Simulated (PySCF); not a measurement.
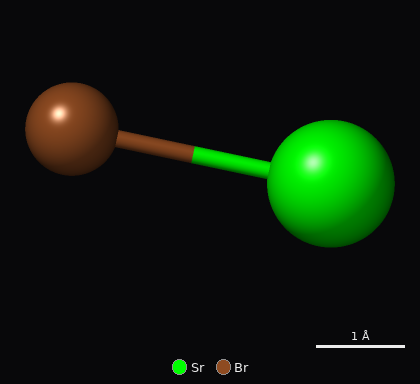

A diatomic species, drawn at its TPSS/3-21G (UKS) bond length. The species is neutral and a spin doublet. Singly occupied orbitals: σ↑. Program: PySCF 2.14.0; non-relativistic.

Give the equilibrium distance, the harmonic wavenumber and the dissociation energy to ground-configuration atoms with M06/3-21G (UKS); MP2/3-21G (UHF); TPSS/3-21G (UKS).

The species is SrBr.

```
           level  r_e (Å)  ω_e (cm⁻¹)  D_e (eV)
 M06/3-21G (UKS)    2.994         182      2.51
 MP2/3-21G (UHF)    3.035         181      2.54
TPSS/3-21G (UKS)    3.013         177      2.97
```
